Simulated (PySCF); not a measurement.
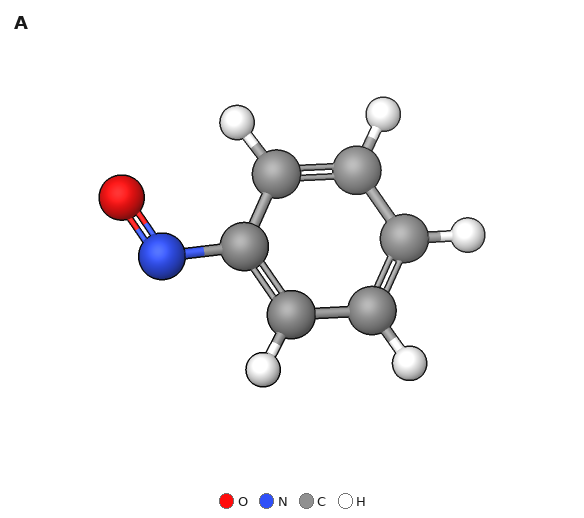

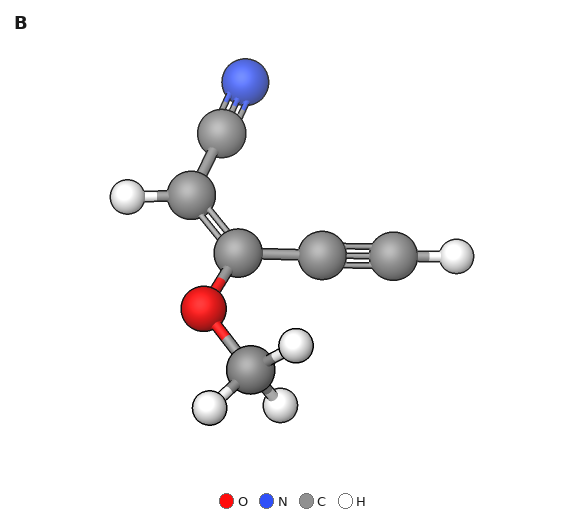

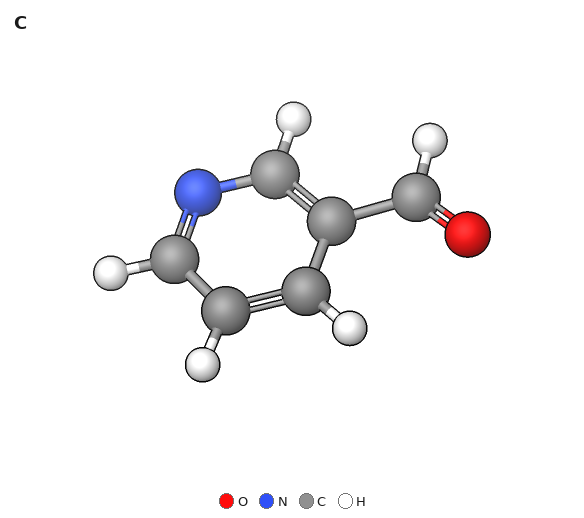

3 stationary structures of one formula. Geometries: PBE0-D3(BJ)/def2-SVP. Electronic energies: PBE0-D3(BJ)/def2-SVP (PySCF 2.14.0), without zero-point energy. No frequency run is at hand to confirm each as a minimum. Each is one conformer, not always the lowest.

Question: Rank them by energy, lowest first.

Answer: C is lowest; A lies 180.4 kJ/mol above it, B lies 322.5 kJ/mol above it. A is `O=Nc1ccccc1`, B is `C#C/C(=C\C#N)OC`, C is `O=Cc1cccnc1`.

Timing: 3 timed runs behind this (PBE0-D3(BJ)/def2-SVP geometry optimisation; inputs of 13 atoms) took 28 to 70 s of wall time each, on one thread (processor not recorded).
